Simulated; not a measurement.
**Run report: Co3Si, geometry relaxation (part 1 of 4)**

The run: geometry relaxation of Co3Si (P6/mmm, 4 atoms in the cell). Method and program: DFT PBE, scalar-relativistic, plane waves, PAW, spin-polarised.

The structure was made by a generator, so it may or may not be a known phase. Figures and captions count atoms from 1; the log counts them from 0 in places.

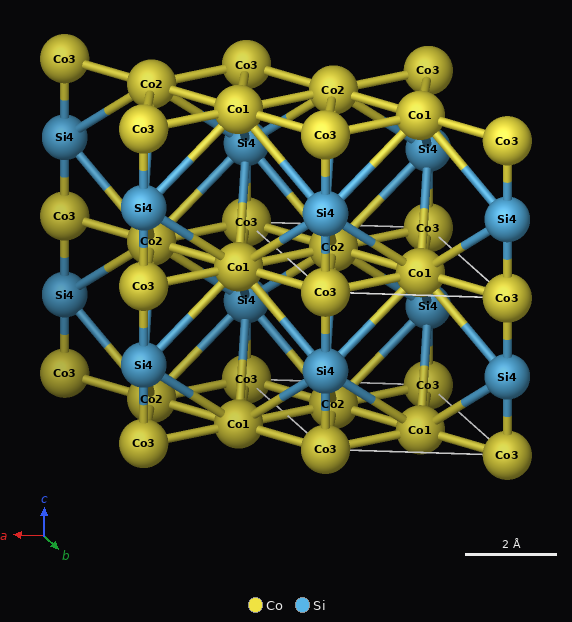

Fig. 1: The starting structure (ball-and-stick view of the cell of the calculation, repeated 2 × 1 × 2, seen at an oblique angle; atoms are numbered from 1 in the order of the input).

### Input
```yaml
crystal:
  lattice:
    - [4.05164573, 0.0, 0.0]
    - [-2.02582286, 3.50882813, 0.0]
    - [0.0, 0.0, 3.86597791]
  atoms:
    - { symbol: Co, position: [0.33333333, 0.66666667, 0.0], spin: -3.0 }
    - { symbol: Co, position: [0.66666667, 0.33333333, 0.0], spin: 3.0 }
    - { symbol: Co, position: [0.0, 0.0, 0.0], spin: 3.0 }
    - { symbol: Si, position: [0.0, 0.0, 0.5] }
basis:
  ecutwfc: 420
kpoints:
  mp_grid: { grid: [6, 6, 4] }
hamiltonian:
  xc: pbe
scf:
  occupations: { method: gaussian, width: 0.1 }
  lower_state_search: "off"
output:
  forces: true
  stress: true
  eigenvalues: true
  populations: true
magnetization:
  spin_polarized: true
relax:
  adjacent_minimum: "off"
  f_tol: 0.04
  max_steps: 70
  cell: { stress_tol: 0.4 }
```

Run as:
```bash
dft run input.yaml --threads 1 --pin off --max-ram 2560MiB --backend cpu --events-out ev --progress --plain --runs-dir out
```

### Log
```
Engine: dft, x86_64-unknown-linux-gnu
Pseudopotentials: kind: paw
Pseudopotential: Co, paw, valence charge 17, recommended cutoff 420 eV (normal), Co.paw
Pseudopotential: Si, paw, valence charge 4, recommended cutoff 420 eV (normal), Si.paw
Functional definition: PBE
  parameter kappa = 0.804
  parameter beta = 0.06672455060314922
  exchange = pbe_x(kappa = kappa, mu = beta*pi^2/3)
  correlation = pbe_c(beta = beta)
Crystal: 4 atoms, lattice volume = 54.961 Å³
Basis set: ecut = 420 eV, 1105 PW (Γ), exchange–correlation on 60×60×54 points (8 copies of the dense FFT grid, shifted against one another)
Bands: 39, of which v1, the nominal top of the filled ones, is band 28 counted from 1 (27 counted from 0)
Symmetry: 12 space group operations
Space group: P-6m2 (ITA 187), of the structure as read, at distance tolerance 3.8e-5 Å
Magnetic group: BNS 187.209 (UNI 1439), of the structure as read, at distance tolerance 3.8e-5 Å
k-points: 21 of 144 (time reversal used)
Non-local potential: Co, projectors of the file, l = 0: 3, l = 1: 2, l = 2: 3, l = 3: 1
Non-local potential: Si, projectors of the file, l = 0: 2, l = 1: 2, l = 2: 2
PAW form: soft (Blöchl's): semilocal exchange-correlation on the pseudo side does not see the compensation charge
PAW one-centre angular grid: Co, 590 points (default); XC on 64 Gauss nodes
PAW one-centre angular grid: Si, 110 points (default); XC on 64 Gauss nodes
Initial density: superposition of atomic densities (chi_scale 0.1, normalization cell)
Starting moments: Σ|m| = 9 μB on 3 of 4 sites
Initial wavefunctions: pseudopotential atomic-orbital guess
Functional: x = pbe(κ = 0.804, μ = 0.2195149727645171), c = pbe(β = 0.06672455060314922)
SCF iter   1: F=—  HF=-16011.302188 eV  |F-HF|=—  |Δ(HF+E_count)|=         —  Δρ=2.04e-1 (↑1.07e-1 ↓2.04e-1)  dr2=1.46e1  dr2_m=1.06e1  M=0.948 μB ∫|m|=5.208 μB  β_m=0.30  ethr=3.10e-3  ⟨swp⟩=5.6  Hψ=6638  notcnv=0  defer=10
preconditioner: auto → Kerker (q_TF=auto, 2.729 Å⁻¹)  [metal: Δε(μ)=0.014 eV  Ē_g=9.528 eV  σ=0.100 eV  W_gap=0.08  n_scr=20 (ndim 8)  ℏωp=27.9 eV  f_vac=0.000  D(μ)=8.14/eV (n_scr^D=132)]
spin=Collinear: Kerker preconditioning applied to the charge; magnetization (m = ρ↑ − ρ↓) channel mixes plain (no charge-response kernel on spin).
SCF iter   2: F=—  HF=-16011.149620 eV  |F-HF|=—  |Δ(HF+E_count)|=   1.53e-1  Δρ=2.25e-1 (↑1.56e-1 ↓2.25e-1)  dr2=2.27e1  dr2_m=1.21e1  M=-0.758 μB ∫|m|=5.016 μB  β_m=0.30  ethr=3.10e-3  ⟨swp⟩=3.0  Hψ=3612  notcnv=0  defer=136
SCF iter   3: F=—  HF=-16010.841581 eV  |F-HF|=—  |Δ(HF+E_count)|=   3.08e-1  Δρ=2.07e-1 (↑2.07e-1 ↓1.42e-1)  dr2=1.86e1  dr2_m=1.13e1  M=2.076 μB ∫|m|=5.283 μB  β_m=0.30  ethr=3.10e-3  ⟨swp⟩=2.8  Hψ=2989  notcnv=0  defer=151
Mixer restart at iter 3: flushing history
spin-set hold released at iteration 3 (the charge has settled, or the pull on large starting moments outlasts its swing): the magnetisation degrees of freedom join the quasi-Newton model from the next iteration; the mixer history was flushed
SCF iter   4: F=—  HF=-16014.472445 eV  |F-HF|=—  |Δ(HF+E_count)|=    3.63e0  Δρ=3.30e-1 (↑2.04e-1 ↓3.30e-1)  dr2=7.83e1  dr2_m=1.59e1  M=-2.500 μB ∫|m|=4.837 μB  β_m=0.16  ethr=3.10e-3  ⟨swp⟩=3.0  Hψ=3538  notcnv=0  defer=196  recentre
SCF iter   5: F=—  HF=-16010.927338 eV  |F-HF|=—  |Δ(HF+E_count)|=    3.55e0  Δρ=1.83e-1 (↑1.83e-1 ↓1.10e-1)  dr2=1.39e1  dr2_m=7.92e0  M=1.858 μB ∫|m|=5.016 μB  β_m=0.03  ethr=3.10e-3  ⟨swp⟩=3.0  Hψ=3545  notcnv=0  defer=200
SCF iter   6: F=—  HF=-16010.643421 eV  |F-HF|=—  |Δ(HF+E_count)|=   2.84e-1  Δρ=1.13e-1 (↑8.19e-2 ↓1.13e-1)  dr2=2.68e0  dr2_m=4.43e0  M=0.008 μB ∫|m|=4.904 μB  β_m=0.09  ethr=3.10e-3  ⟨swp⟩=2.1  Hψ=2265  notcnv=0  defer=173
SCF iter   7: F=—  HF=-16011.167629 eV  |F-HF|=—  |Δ(HF+E_count)|=   5.24e-1  Δρ=1.36e-1 (↑1.36e-1 ↓9.41e-2)  dr2=1.17e1  dr2_m=3.89e0  M=1.650 μB ∫|m|=4.502 μB  β_m=0.12  ethr=3.10e-3  ⟨swp⟩=2.3  Hψ=2081  notcnv=0  defer=167
SCF iter   8: F=—  HF=-16010.957565 eV  |F-HF|=—  |Δ(HF+E_count)|=   2.10e-1  Δρ=5.34e-2 (↑5.34e-2 ↓2.99e-2)  dr2=1.31e0  dr2_m=6.32e-1  M=0.873 μB ∫|m|=3.920 μB  β_m=0.19  ethr=3.10e-3  ⟨swp⟩=2.0  Hψ=2285  notcnv=0  defer=149
SCF iter   9: F=—  HF=-16010.946446 eV  |F-HF|=—  |Δ(HF+E_count)|=   1.11e-2  Δρ=2.63e-2 (↑2.63e-2 ↓1.84e-2)  dr2=3.17e-1  dr2_m=1.95e-1  M=0.659 μB ∫|m|=3.608 μB  β_m=0.59  ethr=2.38e-3  ⟨swp⟩=1.9  Hψ=1708  notcnv=0  defer=149
SCF iter  10: F=—  HF=-16011.010798 eV  |F-HF|=—  |Δ(HF+E_count)|=   6.44e-2  Δρ=6.09e-2 (↑6.09e-2 ↓3.82e-2)  dr2=2.63e0  dr2_m=6.22e-1  M=1.131 μB ∫|m|=3.424 μB  β_m=0.73  ethr=5.76e-4  ⟨swp⟩=2.1  Hψ=2100  notcnv=0  defer=150  recentre
SCF iter  11: F=—  HF=-16010.980250 eV  |F-HF|=—  |Δ(HF+E_count)|=   3.05e-2  Δρ=3.93e-2 (↑1.78e-2 ↓3.93e-2)  dr2=9.19e-1  dr2_m=2.24e-1  M=0.797 μB ∫|m|=3.544 μB  β_m=0.63  ethr=5.76e-4  ⟨swp⟩=2.0  Hψ=2111  notcnv=0  defer=155
SCF iter  12: F=—  HF=-16010.971414 eV  |F-HF|=—  |Δ(HF+E_count)|=   8.84e-3  Δρ=2.97e-2 (↑1.75e-2 ↓2.97e-2)  dr2=5.80e-1  dr2_m=1.50e-1  M=0.814 μB ∫|m|=3.504 μB  β_m=0.82  ethr=5.76e-4  ⟨swp⟩=2.0  Hψ=1951  notcnv=0  defer=153
SCF iter  13: F=—  HF=-16010.976029 eV  |F-HF|=—  |Δ(HF+E_count)|=   4.61e-3  Δρ=2.65e-2 (↑1.53e-2 ↓2.65e-2)  dr2=4.86e-1  dr2_m=1.06e-1  M=0.910 μB ∫|m|=3.477 μB  β_m=0.88  ethr=5.76e-4  ⟨swp⟩=2.0  Hψ=1765  notcnv=0  defer=153
SCF iter  14: F=—  HF=-16010.962531 eV  |F-HF|=—  |Δ(HF+E_count)|=   1.35e-2  Δρ=8.02e-3 (↑8.02e-3 ↓6.80e-3)  dr2=4.23e-2  dr2_m=1.31e-2  M=0.804 μB ∫|m|=3.387 μB  β_m=0.93  ethr=5.76e-4  ⟨swp⟩=2.0  Hψ=1980  notcnv=0  defer=153
SCF iter  15: F=—  HF=-16010.982709 eV  |F-HF|=—  |Δ(HF+E_count)|=   2.02e-2  Δρ=2.45e-2 (↑2.45e-2 ↓1.26e-2)  dr2=4.25e-1  dr2_m=7.33e-2  M=1.140 μB ∫|m|=3.253 μB  β_m=0.35  ethr=7.68e-5  ⟨swp⟩=2.4  Hψ=2482  notcnv=0  defer=153  recentre
SCF iter  16: F=—  HF=-16010.971807 eV  |F-HF|=—  |Δ(HF+E_count)|=   1.09e-2  Δρ=6.77e-3 (↑6.07e-3 ↓6.77e-3)  dr2=2.18e-3  dr2_m=1.99e-2  M=0.939 μB ∫|m|=3.284 μB  β_m=0.28  ethr=7.68e-5  ⟨swp⟩=2.0  Hψ=2022  notcnv=0  defer=153
SCF iter  17: F=—  HF=-16010.980798 eV  |F-HF|=—  |Δ(HF+E_count)|=   8.99e-3  Δρ=6.14e-3 (↑5.92e-3 ↓6.14e-3)  dr2=4.98e-3  dr2_m=1.63e-2  M=1.070 μB ∫|m|=3.177 μB  β_m=0.41  ethr=3.97e-6  ⟨swp⟩=2.0  Hψ=2493  notcnv=0  defer=153
SCF iter  18: F=—  HF=-16010.994273 eV  |F-HF|=—  |Δ(HF+E_count)|=   1.35e-2  Δρ=1.32e-2 (↑4.24e-3 ↓1.32e-2)  dr2=5.88e-2  dr2_m=3.33e-2  M=1.233 μB ∫|m|=2.924 μB  β_m=0.95  ethr=3.97e-6  ⟨swp⟩=2.1  Hψ=2792  notcnv=0  defer=153  recentre
SCF iter  19: F=—  HF=-16011.009763 eV  |F-HF|=—  |Δ(HF+E_count)|=   1.55e-2  Δρ=2.30e-2 (↑1.42e-2 ↓2.30e-2)  dr2=3.90e-1  dr2_m=7.12e-2  M=1.220 μB ∫|m|=2.930 μB  β_m=0.14  ethr=3.97e-6  ⟨swp⟩=2.0  Hψ=3009  notcnv=0  defer=149
SCF iter  20: F=—  HF=-16011.003806 eV  |F-HF|=—  |Δ(HF+E_count)|=   5.96e-3  Δρ=1.70e-2 (↑6.47e-3 ↓1.70e-2)  dr2=1.14e-1  dr2_m=5.23e-2  M=1.335 μB ∫|m|=2.812 μB  β_m=0.99  ethr=3.97e-6  ⟨swp⟩=2.3  Hψ=2913  notcnv=0  defer=149
SCF iter  21: F=—  HF=-16011.075930 eV  |F-HF|=—  |Δ(HF+E_count)|=   7.21e-2  Δρ=5.18e-2 (↑1.48e-2 ↓5.18e-2)  dr2=1.52e0  dr2_m=3.15e-1  M=1.653 μB ∫|m|=2.306 μB  β_m=0.44  ethr=3.97e-6  ⟨swp⟩=3.0  Hψ=3397  notcnv=0  defer=147  recentre
SCF iter  22: F=—  HF=-16011.056336 eV  |F-HF|=—  |Δ(HF+E_count)|=   1.96e-2  Δρ=4.52e-2 (↑8.27e-3 ↓4.52e-2)  dr2=1.20e0  dr2_m=2.07e-1  M=1.588 μB ∫|m|=2.373 μB  β_m=0.36  ethr=3.97e-6  ⟨swp⟩=2.1  Hψ=3375  notcnv=0  defer=157
SCF iter  23: F=—  HF=-16011.026511 eV  |F-HF|=—  |Δ(HF+E_count)|=   2.98e-2  Δρ=2.27e-2 (↑2.27e-2 ↓1.42e-2)  dr2=1.82e-1  dr2_m=6.54e-2  M=1.862 μB ∫|m|=2.502 μB  β_m=0.62  ethr=3.97e-6  ⟨swp⟩=3.0  Hψ=3434  notcnv=0  defer=164
SCF iter  24: F=—  HF=-16011.045166 eV  |F-HF|=—  |Δ(HF+E_count)|=   1.87e-2  Δρ=2.70e-2 (↑8.27e-3 ↓2.70e-2)  dr2=2.90e-1  dr2_m=1.21e-1  M=1.781 μB ∫|m|=2.331 μB  β_m=0.81  ethr=3.97e-6  ⟨swp⟩=3.0  Hψ=3462  notcnv=0  defer=168
SCF iter  25: F=—  HF=-16011.087742 eV  |F-HF|=—  |Δ(HF+E_count)|=   4.26e-2  Δρ=5.46e-2 (↑8.68e-3 ↓5.46e-2)  dr2=1.79e0  dr2_m=2.86e-1  M=1.752 μB ∫|m|=2.249 μB  β_m=0.91  ethr=3.97e-6  ⟨swp⟩=2.1  Hψ=2858  notcnv=0  defer=170  recentre
SCF iter  26: F=—  HF=-16011.067645 eV  |F-HF|=—  |Δ(HF+E_count)|=   2.01e-2  Δρ=4.22e-2 (↑7.18e-3 ↓4.22e-2)  dr2=9.88e-1  dr2_m=1.86e-1  M=1.806 μB ∫|m|=2.319 μB  β_m=0.12  ethr=3.97e-6  ⟨swp⟩=2.5  Hψ=2636  notcnv=0  defer=171
SCF iter  27: F=—  HF=-16011.060773 eV  |F-HF|=—  |Δ(HF+E_count)|=   6.87e-3  Δρ=2.34e-2 (↑1.26e-2 ↓2.34e-2)  dr2=1.63e-1  dr2_m=1.27e-1  M=1.981 μB ∫|m|=2.371 μB  β_m=0.98  ethr=3.97e-6  ⟨swp⟩=2.5  Hψ=2901  notcnv=0  defer=170
SCF iter  28: F=—  HF=-16011.098110 eV  |F-HF|=—  |Δ(HF+E_count)|=   3.73e-2  Δρ=2.84e-2 (↑2.84e-2 ↓2.62e-2)  dr2=4.33e-1  dr2_m=2.45e-1  M=2.120 μB ∫|m|=2.380 μB  β_m=0.38  ethr=3.97e-6  ⟨swp⟩=2.5  Hψ=3244  notcnv=0  defer=166
SCF iter  29: F=—  HF=-16011.049328 eV  |F-HF|=—  |Δ(HF+E_count)|=   4.88e-2  Δρ=1.44e-2 (↑1.44e-2 ↓1.29e-2)  dr2=1.23e-2  dr2_m=8.58e-2  M=1.902 μB ∫|m|=2.372 μB  β_m=0.99  ethr=3.97e-6  ⟨swp⟩=2.6  Hψ=3331  notcnv=0  defer=171
SCF iter  30: F=—  HF=-16011.086783 eV  |F-HF|=—  |Δ(HF+E_count)|=   3.75e-2  Δρ=3.10e-2 (↑9.60e-3 ↓3.10e-2)  dr2=3.05e-1  dr2_m=1.79e-1  M=2.062 μB ∫|m|=2.388 μB  β_m=1.00  ethr=3.97e-6  ⟨swp⟩=2.2  Hψ=2901  notcnv=0  defer=175  recentre
SCF iter  31: F=—  HF=-16011.092568 eV  |F-HF|=—  |Δ(HF+E_count)|=   5.78e-3  Δρ=3.52e-2 (↑1.84e-2 ↓3.52e-2)  dr2=6.38e-1  dr2_m=2.15e-1  M=1.997 μB ∫|m|=2.338 μB  β_m=0.18  ethr=3.97e-6  ⟨swp⟩=2.7  Hψ=3190  notcnv=0  defer=174
SCF iter  32: F=—  HF=-16011.048970 eV  |F-HF|=—  |Δ(HF+E_count)|=   4.36e-2  Δρ=1.41e-2 (↑1.41e-2 ↓1.23e-2)  dr2=1.69e-2  dr2_m=8.02e-2  M=1.926 μB ∫|m|=2.358 μB  β_m=0.73  ethr=3.97e-6  ⟨swp⟩=2.7  Hψ=3277  notcnv=0  defer=175
SCF iter  33: F=—  HF=-16011.011500 eV  |F-HF|=—  |Δ(HF+E_count)|=   3.75e-2  Δρ=1.74e-2 (↑1.14e-2 ↓1.74e-2)  dr2=1.29e-1  dr2_m=7.24e-2  M=1.511 μB ∫|m|=2.649 μB  β_m=0.43  ethr=3.97e-6  ⟨swp⟩=2.8  Hψ=3345  notcnv=0  defer=178
SCF iter  34: F=—  HF=-16010.984089 eV  |F-HF|=—  |Δ(HF+E_count)|=   2.74e-2  Δρ=1.98e-2 (↑5.95e-3 ↓1.98e-2)  dr2=1.68e-1  dr2_m=6.13e-2  M=1.147 μB ∫|m|=3.081 μB  β_m=1.00  ethr=3.97e-6  ⟨swp⟩=2.3  Hψ=3156  notcnv=0  defer=169
SCF iter  35: F=—  HF=-16011.015218 eV  |F-HF|=—  |Δ(HF+E_count)|=   3.11e-2  Δρ=3.87e-2 (↑1.19e-2 ↓3.87e-2)  dr2=1.06e0  dr2_m=1.29e-1  M=1.075 μB ∫|m|=2.902 μB  β_m=0.08  ethr=3.97e-6  ⟨swp⟩=2.0  Hψ=2989  notcnv=0  defer=153  recentre
SCF iter  36: F=—  HF=-16010.988493 eV  |F-HF|=—  |Δ(HF+E_count)|=   2.67e-2  Δρ=1.10e-2 (↑1.04e-2 ↓1.10e-2)  dr2=1.59e-2  dr2_m=4.98e-2  M=1.352 μB ∫|m|=2.938 μB  β_m=0.68  ethr=3.97e-6  ⟨swp⟩=2.4  Hψ=3085  notcnv=0  defer=155
SCF iter  37: F=—  HF=-16011.059257 eV  |F-HF|=—  |Δ(HF+E_count)|=   7.08e-2  Δρ=1.61e-2 (↑1.42e-2 ↓1.61e-2)  dr2=4.81e-2  dr2_m=1.01e-1  M=1.954 μB ∫|m|=2.360 μB  β_m=0.26  ethr=3.97e-6  ⟨swp⟩=3.0  Hψ=3606  notcnv=0  defer=151
SCF iter  38: F=—  HF=-16011.150219 eV  |F-HF|=—  |Δ(HF+E_count)|=   9.10e-2  Δρ=3.83e-2 (↑1.92e-2 ↓3.83e-2)  dr2=2.74e-1  dr2_m=3.68e-1  M=2.502 μB ∫|m|=2.745 μB  β_m=0.54  ethr=3.97e-6  ⟨swp⟩=2.7  Hψ=3431  notcnv=0  defer=180  recentre
SCF iter  39: F=—  HF=-16011.039340 eV  |F-HF|=—  |Δ(HF+E_count)|=   1.11e-1  Δρ=2.10e-2 (↑5.64e-3 ↓2.10e-2)  dr2=1.54e-1  dr2_m=7.48e-2  M=1.749 μB ∫|m|=2.386 μB  β_m=0.77  ethr=3.97e-6  ⟨swp⟩=3.0  Hψ=3567  notcnv=0  defer=192
SCF iter  40: F=—  HF=-16011.009517 eV  |F-HF|=—  |Δ(HF+E_count)|=   2.98e-2  Δρ=1.21e-2 (↑1.21e-2 ↓9.31e-3)  dr2=2.14e-2  dr2_m=4.72e-2  M=1.565 μB ∫|m|=2.667 μB  β_m=0.64  ethr=3.97e-6  ⟨swp⟩=2.2  Hψ=2752  notcnv=0  defer=178
SCF iter  41: F=—  HF=-16010.985775 eV  |F-HF|=—  |Δ(HF+E_count)|=   2.37e-2  Δρ=1.73e-2 (↑5.76e-3 ↓1.73e-2)  dr2=1.88e-1  dr2_m=3.06e-2  M=1.097 μB ∫|m|=3.045 μB  β_m=0.33  ethr=3.97e-6  ⟨swp⟩=2.6  Hψ=2875  notcnv=0  defer=178  recentre
SCF iter  42: F=—  HF=-16011.000876 eV  |F-HF|=—  |Δ(HF+E_count)|=   1.51e-2  Δρ=2.07e-2 (↑5.85e-3 ↓2.07e-2)  dr2=2.78e-1  dr2_m=3.71e-2  M=1.226 μB ∫|m|=2.817 μB  β_m=0.93  ethr=3.97e-6  ⟨swp⟩=2.0  Hψ=2749  notcnv=0  defer=166
SCF iter  43: F=—  HF=-16010.971571 eV  |F-HF|=—  |Δ(HF+E_count)|=   2.93e-2  Δρ=1.60e-2 (↑6.32e-3 ↓1.60e-2)  dr2=1.13e-1  dr2_m=3.99e-2  M=0.985 μB ∫|m|=3.257 μB  β_m=0.99  ethr=3.97e-6  ⟨swp⟩=2.6  Hψ=2900  notcnv=0  defer=163
SCF iter  44: F=—  HF=-16010.940490 eV  |F-HF|=—  |Δ(HF+E_count)|=   3.11e-2  Δρ=2.27e-2 (↑8.38e-3 ↓2.27e-2)  dr2=1.76e-1  dr2_m=9.54e-2  M=0.753 μB ∫|m|=3.564 μB  β_m=0.99  ethr=3.97e-6  ⟨swp⟩=2.2  Hψ=2962  notcnv=0  defer=145
SCF iter  45: F=—  HF=-16010.952656 eV  |F-HF|=—  |Δ(HF+E_count)|=   1.22e-2  Δρ=2.12e-2 (↑7.07e-3 ↓2.12e-2)  dr2=1.69e-1  dr2_m=7.66e-2  M=0.828 μB ∫|m|=3.469 μB  β_m=0.03  ethr=3.97e-6  ⟨swp⟩=2.0  Hψ=2086  notcnv=0  defer=147
```

Time and hardware: the PBE cell relaxation behind this (4 atoms in its input) needed 3.6 min on one thread of Intel Xeon Platinum 8259CL (Skylake/Cascade Lake), with a peak memory of 0.58 GiB. The host was shared, and the program was a development build.
